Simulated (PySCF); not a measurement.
**C₅H₁₀F₂Si: density, localisation and related maps**

```xyz
18

C    -2.8439   -0.0144    0.2373
C    -1.3878    0.3729   -0.0170
Si   -0.2605   -1.1285   -0.2886
F    -0.8147   -1.9377   -1.5793
C     1.5173   -0.6041   -0.7480
C     2.1936    0.1349    0.3480
C     2.4876    1.4196    0.2915
F     3.0770    2.0604    1.3221
H    -2.9321   -0.6002    1.1490
H    -3.4674    0.8721    0.3385
H    -3.2280   -0.6114   -0.5861
H    -1.0259    0.9696    0.8217
H    -1.3474    1.0225   -0.8949
H    -0.3010   -2.1176    0.7807
H     2.0891   -1.5035   -0.9795
H     1.4990    0.0104   -1.6488
H     2.4364   -0.4223    1.2412
H     2.2998    2.0835   -0.5396
```

Geometry: GFN2-xTB.

Computed with CAM-B3LYP/def2-SVPD, SCF density, gas phase in PySCF 2.14.0.

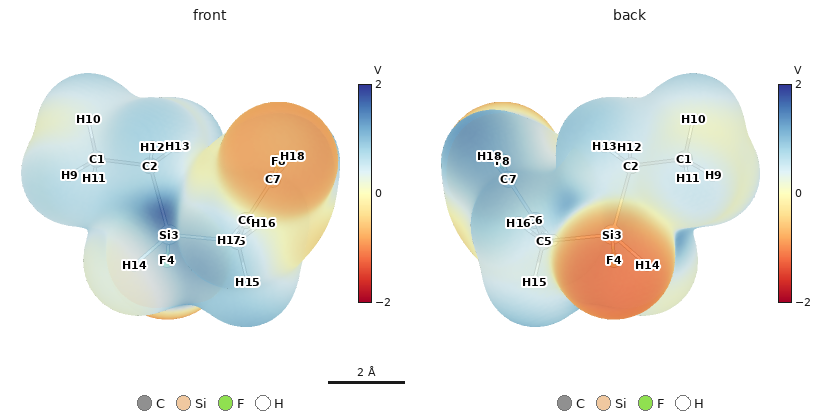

Figure 1. The electrostatic potential painted on the density surface at 0.002 e/bohr³, seen from the front and from behind; the colour scale runs from red (negative) to blue (positive).

Q: Which sites attract a positive test charge, and which a negative one?

A: A positive charge is drawn to the negative regions and a negative charge to the positive ones. The most negative region (about −1.1 V, or −25 kcal/mol for a unit charge) lies over F4, the most positive (about +1.5 V, or +35 kcal/mol for a unit charge) over Si3.

Q: What dipole moment does the calculation give?

A: Its dipole moment is 0.59 D.

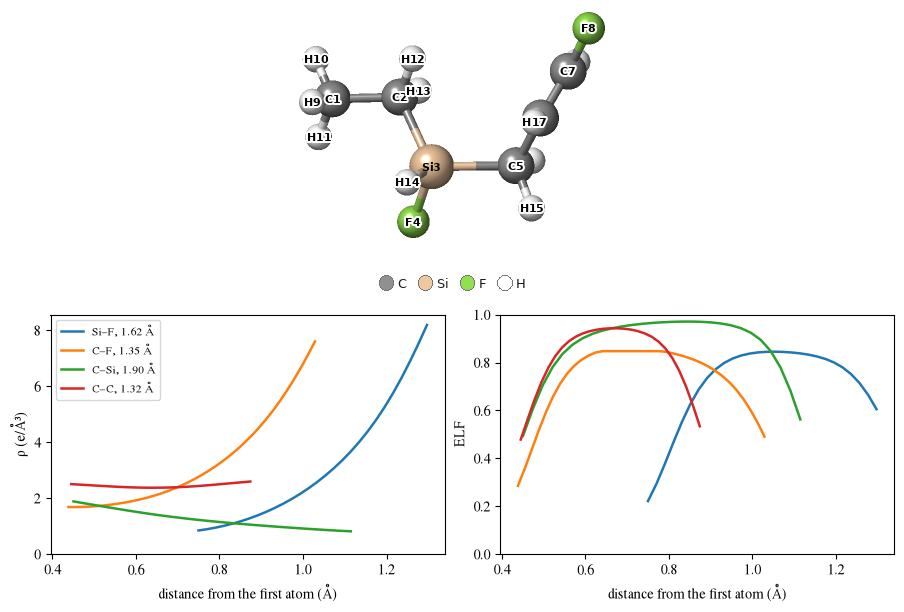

Figure 2. Electron density and electron localisation function along straight lines between neighbouring atoms. The curves leave out the atomic cores. The structure is drawn too.

Q: What can be read from the curves?

A: Si–F (1.62 Å): the density is about 1 e/Å³ at the midpoint; the ELF peaks at about 0.85 in the valence shell of F, 0.6 Å from its nucleus, and is about 0.45 at the midpoint.
C–F (1.35 Å): ρ at the midpoint is about 2.2 e/Å³, with its minimum of 1.7 e/Å³ about 0.5 Å from C; the ELF peaks at about 0.85 between the atoms (a polar covalent bond).
C–Si (1.90 Å): the density is about 0.97 e/Å³ at the midpoint; the ELF peaks at about 1 between the atoms: a covalent bond.
C–C (1.32 Å): the density is about 2.4 e/Å³ at the midpoint; the ELF peaks at about 0.95 between the atoms (a multiple bond).

Run time: the TDDFT CAM-B3LYP/def2-SVPD run behind this (18 atoms in its input) took 84 s of wall time on one thread of Arm Neoverse V2, with a peak memory of 1.1 GiB. The host was shared, so the time is rough.
